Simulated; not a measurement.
Single-point calculation, with input and output: Mg$_{2}$Au$_{2}$O$_{7}$

Mg$_{2}$Au$_{2}$O$_{7}$ (C2/m, 11 atoms in the cell), computed with DFT with r2SCAN, PAW plane waves, no spin polarisation.

The structure is a generated one, with these elements put on the sites of a known structure type; it need not be a known phase. Figures and captions count atoms from 1; the log counts them from 0 in places.

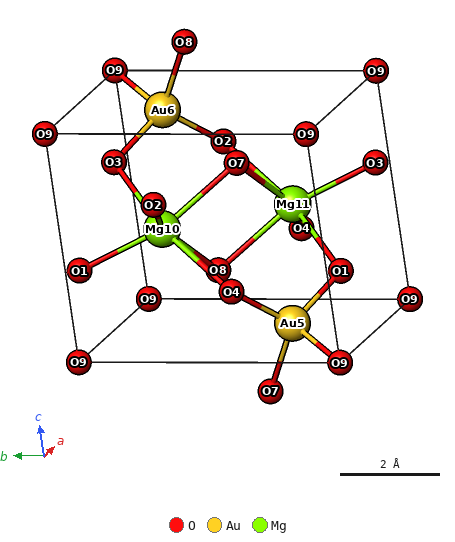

Fig. 1: The structure as given in the input (ball-and-stick view of the cell of the calculation, seen at an oblique angle; bonded neighbours outside the cell are drawn too; atoms are numbered from 1 in the order of the input). Near neighbours in the crystal (not all of them lie inside the picture): O has 1 Au at 1.64 to 1.76 Å and 2 Mg at 1.96 to 2.23 Å; Au has 4 O at 1.64 to 1.76 Å; O has 2 Au at 1.70 Å; Mg has 6 O at 1.96 to 2.23 Å.

### Input file
```yaml
crystal:
  lattice:
    - [3.260986, 4.213428, 0.0]
    - [3.260986, -4.213428, 0.0]
    - [1.13135, 0.0, -4.578436]
  atoms:
    - { symbol: O, position: [0.395, 0.065, 0.292] }
    - { symbol: O, position: [0.935, 0.605, 0.708] }
    - { symbol: O, position: [0.605, 0.935, 0.708] }
    - { symbol: O, position: [0.065, 0.395, 0.292] }
    - { symbol: Au, position: [0.23, 0.23, 0.108] }
    - { symbol: Au, position: [0.77, 0.77, 0.892] }
    - { symbol: O, position: [0.406, 0.406, 0.761] }
    - { symbol: O, position: [0.594, 0.594, 0.239] }
    - { symbol: O, position: [0.0, 0.0, 0.0] }
    - { symbol: Mg, position: [0.303, 0.697, 0.5] }
    - { symbol: Mg, position: [0.697, 0.303, 0.5] }
  symmetry: { tolerance: 0.0003 }
kpoints:
  mp_grid: { grid: [5, 5, 6], shift: [0, 0, 0] }
  band_path:
    path:
      - [0.0, 0.0, 0.0]
      - [0.5, -0.5, 0.0]
      - [0.5, -0.5, -0.5]
      - [0.0, 0.0, -0.5]
      - [0.0, 0.0, 0.0]
      - [0.0, -0.5, -0.5]
      - [0.0, 0.0, 0.0]
      - [0.0, -0.5, 0.0]
    npoints: 10
magnetization:
  spin_polarized: false
scf:
  occupations: { method: fermi_dirac }
  lower_state_search: "off"
  max_iter: 200
hamiltonian:
  pseudopotentials: { kind: paw }
  xc: r2scan
basis:
  ecutwfc: 500
  fft_grid_basis: typed
output:
  forces: true
  stress: true
  eigenvalues: true
  populations: true
  elf: true
  write_potential: true
  volumetric_format: npy
  dos:
    e_range: [-12, 8]
    de: 0.05
    projected: { site_lists: { Au: [Au], Mg: [Mg], O: [O] } }
  write_density: true
checkpoint:
  read: saved_state
```

Launched with:
```bash
dft run input.yaml --threads 1 --pin off --max-ram 2560MiB --backend cpu --events-out ev --progress --plain --runs-dir out
```

### Log
```
Engine: dft, aarch64-unknown-linux-gnu
Pseudopotentials: kind: paw
Pseudopotential: O, paw, valence charge 6, recommended cutoff 500 eV (meta_gga), O.paw
Pseudopotential: Au, paw, valence charge 19, recommended cutoff 500 eV (meta_gga), Au.paw
Pseudopotential: Mg, paw, valence charge 10, recommended cutoff 500 eV (meta_gga), Mg.paw
Functional definition: r2SCAN
  parameter k0 = 0.174
  parameter k1 = 0.065
  parameter a1 = 4.9479
  exchange = r2scan_x(k0 = k0, k1 = k1, a1 = a1)
  correlation = r2scan_c
Crystal: 11 atoms, lattice volume = 125.815 Å³
Basis set: ecut = 500 eV, 3171 PW (Γ), exchange–correlation on 160×160×144 points (64 copies of the dense FFT grid, shifted against one another)
Bands: 61, of which v1, the nominal top of the filled ones, is band 50 counted from 1 (49 counted from 0)
Symmetry: 4 space group operations
Space group: C2/m (ITA 12), of the structure as read, at distance tolerance 1.5e-3 Å
k-points: 48 of 150
Non-local potential: O, projectors of the file, l = 0: 2, l = 1: 2, l = 2: 1
Non-local potential: Au, projectors of the file, l = 0: 3, l = 1: 2, l = 2: 2, l = 3: 1
Non-local potential: Mg, projectors of the file, l = 0: 3, l = 1: 2, l = 2: 1
PAW form: soft (Blöchl's): semilocal exchange-correlation on the pseudo side does not see the compensation charge
PAW frozen core: O, regenerated for the run's functional (the file was generated under x = pbe(κ = 0.804, μ = 0.2195149727645171), c = pbe(β = 0.06672455060314922))
PAW frozen core: Au, regenerated for the run's functional (the file was generated under x = pbe(κ = 0.804, μ = 0.2195149727645171), c = pbe(β = 0.06672455060314922))
PAW frozen core: Mg, regenerated for the run's functional (the file was generated under x = pbe(κ = 0.804, μ = 0.2195149727645171), c = pbe(β = 0.06672455060314922))
PAW one-centre angular grid: O, 302 points (default); XC on 160 Gauss nodes
PAW one-centre angular grid: Au, 590 points (default); XC on 160 Gauss nodes
PAW one-centre angular grid: Mg, 302 points (default); XC on 224 Gauss nodes
Initial density: read from a saved state, or passed on in memory by an earlier SCF of this step, an earlier step, the calling program or the single point that the run made first
Initial wavefunctions: pseudopotential atomic-orbital guess
Functional: x = r2scan, c = r2scan; τ floored in thin density (d = 2e-4 eV/Å³)
iter 1 solved again at ethr=1.54e-6 eV; its pass at ethr=3.10e-3 eV (dr2=1.54e-3 eV) is discarded
SCF iter   1: F=-34135.998722 eV  HF=-34135.971051 eV  |F-HF|=2.77e-2  |Δ(HF+E_count)|=         —  Δρ=3.22e-3  dr2=1.73e-3  dr2_τ=4.04e-3  ethr=1.54e-6  ⟨swp⟩=3.0  Hψ=18585  notcnv=0
preconditioner: auto → LDOS  [metal: Δε(μ)=0.020 eV  Ē_g=14.894 eV  σ=0.100 eV  W_gap=0.05  n_scr=36 (ndim 8)  ℏωp=27.3 eV  f_vac=0.109  D(μ)=5.04/eV (n_scr^D=42)  β→1.0]
SCF iter   2: F=-34135.999780 eV  HF=-34135.999956 eV  |F-HF|=1.76e-4  |Δ(HF+E_count)|=   2.89e-2  Δρ=5.53e-4  dr2=2.76e-4  dr2_τ=4.25e-5  ethr=1.54e-6  ⟨swp⟩=2.0  Hψ=5912  notcnv=0
SCF iter   3: F=-34135.999858 eV  HF=-34135.999945 eV  |F-HF|=8.73e-5  |Δ(HF+E_count)|=   1.09e-5  Δρ=2.57e-4  dr2=1.03e-4  dr2_τ=6.19e-6  ethr=2.76e-7  ⟨swp⟩=2.0  Hψ=4757  notcnv=0
SCF iter   4: F=-34135.999906 eV  HF=-34135.999931 eV  |F-HF|=2.57e-5  |Δ(HF+E_count)|=   1.37e-5  Δρ=1.53e-4  dr2=3.39e-5  dr2_τ=2.54e-6  ethr=1.03e-7  ⟨swp⟩=2.5  Hψ=4701  notcnv=0
SCF iter   5: F=-34135.999922 eV  HF=-34135.999927 eV  |F-HF|=5.04e-6  |Δ(HF+E_count)|=   4.48e-6  Δρ=7.53e-5  dr2=6.94e-6  dr2_τ=7.69e-7  ethr=3.39e-8  ⟨swp⟩=2.0  Hψ=4137  notcnv=0
SCF iter   6: F=-34135.999925 eV  HF=-34135.999925 eV  |F-HF|=9.65e-8  |Δ(HF+E_count)|=   1.70e-6  Δρ=1.38e-5  dr2=2.25e-7  dr2_τ=2.27e-8  ethr=6.94e-9  ⟨swp⟩=2.0  Hψ=4240  notcnv=0
SCF iter   7: F=-34135.999925 eV  HF=-34135.999925 eV  |F-HF|=8.05e-9  |Δ(HF+E_count)|=   4.39e-8  Δρ=3.32e-6  dr2=1.50e-8  dr2_τ=1.64e-9  ethr=1.00e-10  ⟨swp⟩=9.6  Hψ=19969  notcnv=0
SCF 1 converged in 7 iterations: F = -34135.999925 eV  dr2 = 1.50e-8
  greatest PAW one-centre occupation: 1.002 electrons in one spin orbital (limit 2), on the Au atom at site 5 (counted from 0), in its partial waves of l = 0
NSCF: frozen V_eff on 71 k-points
SCF converged after 7 iterations
Free energy (F): -34135.999925 eV
Harris-Foulkes:  -34135.999925 eV  (|F-HF|=8.05e-9)
Internal energy: -34135.835295 eV  (E = F + TS)
E sigma→0 (E₀):  -34135.917610 eV
Entropy (-TS):   -0.164630 eV (-14.966 meV/atom)
Fermi energy:    10.956779 eV
--- Per-component energies (eV) ---
  E_band       = -1589.956823
  E_kinetic    = 2641.222960
  E_local      = -11230.001778  (includes V_loc(G=0)·N_el)
  E_nonlocal   = 682.480043
  E_hartree    = 4379.446214
  E_xc         = -1012.854599
  E_vxc        = -1446.094400  (∫ρ·V_xc dr)
  E_paw        = -21175.540179  (= ΣΔE_a)
  E_vpaw       = -1092.368154  (= ΣTr[D̂ρ^β])
  E_aug_tail   = 0.009192  (compensation charges beyond the density's cutoff)
  E_vtau       = 95.904374  (kinetic-family band-sum trace: ∫τ·v_τ [+ j·A + Jᵃ·Aᵃ] dr)
  E_ewald      = -8419.968498
  E_core_change = -0.628650  (= ΣΔE_core)
  E_smearing   = -0.164630  (= −TS)
  E_closure    = -0.000000  (closes the sum)
  Σ components = -34135.999925   (vs F -34135.999925, Δ=0.00e0)
--- Forces (eV/Å), atoms counted from 1 ---
  atom   1  O      1.91610659    12.04032407    -7.40083142
  atom   2  O     -1.91610659    12.04032407     7.40083142
  atom   3  O     -1.91610659   -12.04032407     7.40083142
  atom   4  O      1.91610659   -12.04032407    -7.40083142
  atom   5  Au     5.79516609    -0.00000000     3.58968631
  atom   6  Au    -5.79516609     0.00000000    -3.58968631
  atom   7  O      2.72347061    -0.00000000     7.65080197
  atom   8  O     -2.72347061     0.00000000    -7.65080197
  atom   9  O      0.00000000     0.00000000    -0.00000000
  atom  10  Mg     0.00000000     1.21665141    -0.00000000
  atom  11  Mg     0.00000000    -1.21665141     0.00000000
  max |Σ_I F_I| component: 1.33e-15 eV/Å
--- Stress (GPa, compression-positive) ---
       63.283613       0.000000      -8.123310
        0.000000      90.505147      -0.000000
       -8.123308      -0.000000      73.216047
  P = ⅓ Tr σ = 75.6683 GPa (756.683 kbar)
--- Band table (eV; the first three rows and the last of 48) ---
  k-point 0: bands = ["-100.9153", "-100.9150", "-66.8191", "-66.8182", "-52.2911", "-52.2896", "-51.9630", "-51.9622", "-51.4826", "-51.4671", "-31.9701", "-31.9700", "-31.9249", "-31.9235", "-31.9158", "-31.9133", "-12.3512", "-11.7356", "-11.2609", "-11.1336", "-10.8748", "-10.1841", "-9.8144", "-1.6365", "-0.1248", "0.0743", "0.1653", "0.5029", "1.0161", "1.1418", "1.1606", "1.4705", "1.5963", "3.4983", "4.0741", "4.5246", "4.8219", "5.2388", "5.2790", "5.8862", "6.1196", "6.5385", "6.8736", "7.5720", "8.1995", "8.4188", "8.6825", "8.9480", "10.0253", "10.6057", "11.1860", "11.9059", "11.9599", "12.9051", "13.4273", "18.7373", "19.1607", "19.2798", "20.2462", "20.5881", "20.9734"]
  k-point 1: bands = ["-100.9153", "-100.9150", "-66.8191", "-66.8182", "-52.2911", "-52.2897", "-51.9630", "-51.9623", "-51.4826", "-51.4672", "-31.9701", "-31.9700", "-31.9249", "-31.9235", "-31.9158", "-31.9133", "-12.3216", "-11.7192", "-11.2899", "-11.1262", "-10.8842", "-10.1790", "-9.8403", "-1.6380", "-0.0828", "0.1232", "0.1413", "0.4989", "0.8106", "1.0729", "1.4217", "1.4897", "1.6618", "3.1688", "4.0575", "4.2920", "5.2106", "5.2987", "5.3910", "5.7903", "6.1977", "6.2754", "6.8686", "7.5355", "8.2932", "8.3785", "8.8301", "9.0990", "10.0275", "10.7733", "11.1753", "11.6098", "11.9314", "12.7907", "13.8289", "18.6662", "18.7010", "19.2217", "20.2269", "20.7145", "21.0187"]
  k-point 2: bands = ["-100.9153", "-100.9150", "-66.8191", "-66.8182", "-52.2911", "-52.2897", "-51.9629", "-51.9624", "-51.4826", "-51.4672", "-31.9702", "-31.9701", "-31.9249", "-31.9235", "-31.9158", "-31.9134", "-12.2617", "-11.6701", "-11.3614", "-11.1094", "-10.9049", "-10.1813", "-9.8828", "-1.6431", "-0.0232", "0.0043", "0.2831", "0.5360", "0.8573", "0.8922", "1.3191", "1.7166", "1.8966", "2.5591", "4.0524", "4.2781", "5.0849", "5.4659", "5.5534", "5.8271", "5.9685", "6.3202", "6.7970", "7.5017", "8.3458", "8.4844", "9.0544", "9.4049", "10.0305", "10.9458", "11.1626", "11.2721", "11.8516", "12.5868", "14.7273", "17.4384", "18.6610", "19.3945", "19.9503", "20.6974", "21.1776"]
  k-point 47: bands = ["-100.9153", "-100.9150", "-66.8188", "-66.8185", "-52.2914", "-52.2893", "-51.9629", "-51.9624", "-51.4825", "-51.4672", "-31.9712", "-31.9690", "-31.9252", "-31.9246", "-31.9155", "-31.9124", "-12.2050", "-11.4840", "-11.4643", "-11.1958", "-10.9091", "-10.1889", "-9.9509", "-1.6152", "-0.0083", "0.1344", "0.3027", "0.5686", "0.6858", "0.7803", "1.3320", "1.5229", "1.9644", "2.8449", "4.1625", "4.2751", "4.7444", "5.0749", "5.3026", "6.0855", "6.3378", "6.4340", "6.8355", "7.3638", "8.3328", "8.6318", "9.4450", "9.5353", "9.7034", "10.8192", "10.9654", "11.1841", "11.9407", "12.8250", "16.9919", "17.0825", "17.7455", "18.2135", "18.7665", "19.7753", "20.2679"]
--- Löwdin populations: 11 sites ---
  site symbol       q [e]
     0      O      6.9413
     1      O      6.9413
     2      O      6.9413
     3      O      6.9413
     4     Au     16.8339
     5     Au     16.8339
     6      O      7.0278
     7      O      7.0278
     8      O      6.8475
     9     Mg      8.3933
    10     Mg      8.3933
  spilling = 0.008771 (of n_electrons = 100.000000)
```

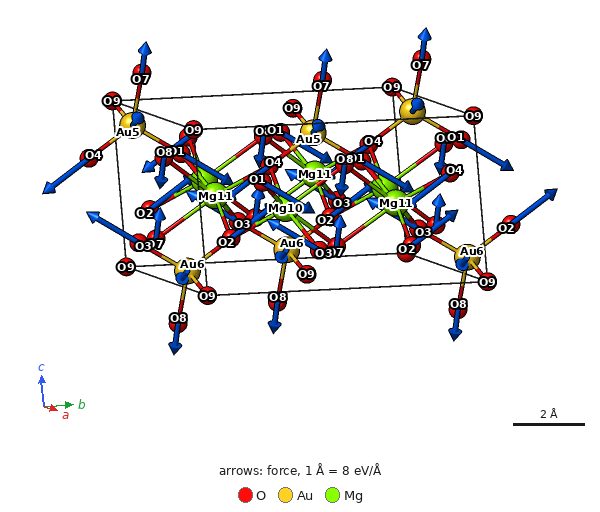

Fig. 2: Forces on the atoms as blue arrows (ball-and-stick view of the cell 2 times as large as that of the calculation, set on its symmetry axes, seen slightly off an axis; bonded neighbours outside the cell are drawn too; atoms are numbered from 1 in the order of the input). The largest act on O1, O2, O3, O4 (14.26 eV/Å); O7, O8 (8.12 eV/Å); Au5, Au6 (6.82 eV/Å). The geometry is not a stationary point of this energy.

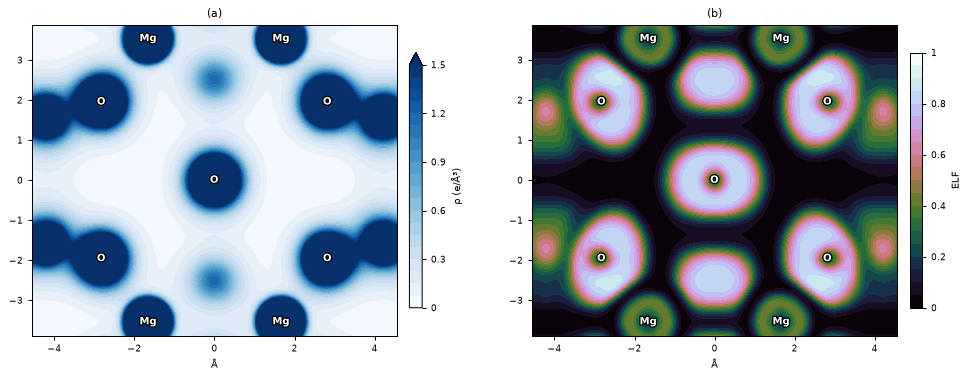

Fig. 3: (a) valence pseudo-density; (b) electron localisation function on the (101̄) plane of the conventional cell. The plane passes through O and Mg nuclei. Mg–O (1.96 Å): the density is about 0.43 e/Å³ at the midpoint; the ELF is about 0.35 at the midpoint (no shared pair; the contact is polar). Away from the nuclei the density in this plane falls to 0.01 e/Å³ at its lowest. The fields are those of the smooth PAW valence density.

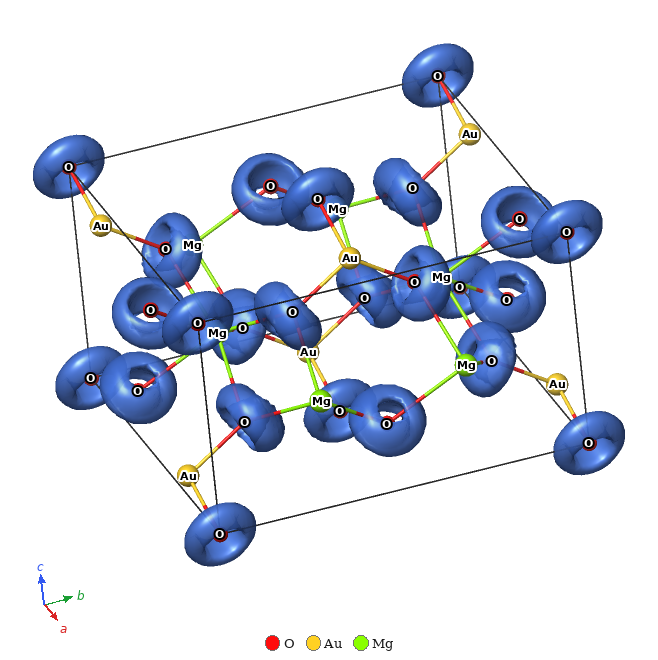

Fig. 4: Isosurface of the electron localisation function at 0.8 (blue), seen at an oblique angle. Only the valence region is drawn (cores and ρ < 0.01 e/Å³ removed). Sticks mark near contacts. The outline is the cell set on symmetry axes. Values along the shortest contacts: Au–O (1.64 Å): the ELF is about 0.35 at the midpoint. Mg–O (1.96 Å): the ELF is about 0.35 at the midpoint; no shared pair; the contact is polar.

### Results in brief

| quantity | value |
| --- | --- |
| outcome | converged |
| space group (tolerance 0.01 Å) | C2/m (12) |
| electrons treated | 100 |
| free energy | −34135.9999 eV |
| Fermi energy | 10.957 eV |
| pressure | 75.67 GPa |
| largest force (length of the vector) | 14.262 eV/Å |
| hardware | 1 thread of Arm Neoverse V1, 24 GiB of memory available, shared host |
| wall time | 95 s |
| peak memory | 0.86 GiB |

Spin–orbit coupling is left out, which matters for Au. The cell is under a pressure of 76 GPa at this level, so it is not at its equilibrium volume.
